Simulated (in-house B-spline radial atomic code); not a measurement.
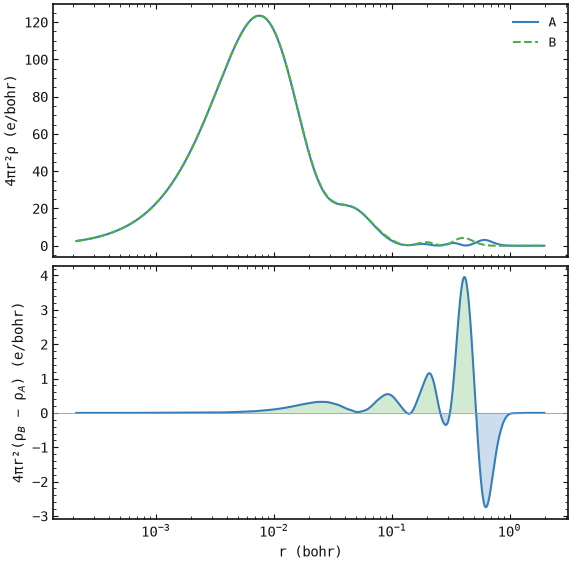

Pu⁹⁰⁺ (Z = 94, 4 electrons) was computed in two configurations: [He] 2s1 5p1 (open shells shared over both j by 2j + 1); [He] 2s1 6p1 (open shells shared over both j by 2j + 1). Theory: Dirac-Hartree-Fock, average of configuration, Fermi nucleus, basis-set limit (computed with an in-house B-spline radial code).

The plot shows both radial densities and the radial density of run B less that of run A; on the logarithmic r axis, areas aren't charges.

Which run is A and which is B? Where does the charge move?

A is [He] 2s1 6p1 (open shells shared over both j by 2j + 1); B is [He] 2s1 5p1 (open shells shared over both j by 2j + 1). B holds 0.59 electrons more than A where the difference is positive (most at r = 0.42 bohr) and 0.59 electrons fewer where it is negative (most at r = 0.63 bohr), with no net change. The energy of B less that of A is −1481 eV.

Of two timed runs behind this, the shorter took 0.17 s of wall time and the longer 0.2 s, on one thread (processor not recorded).
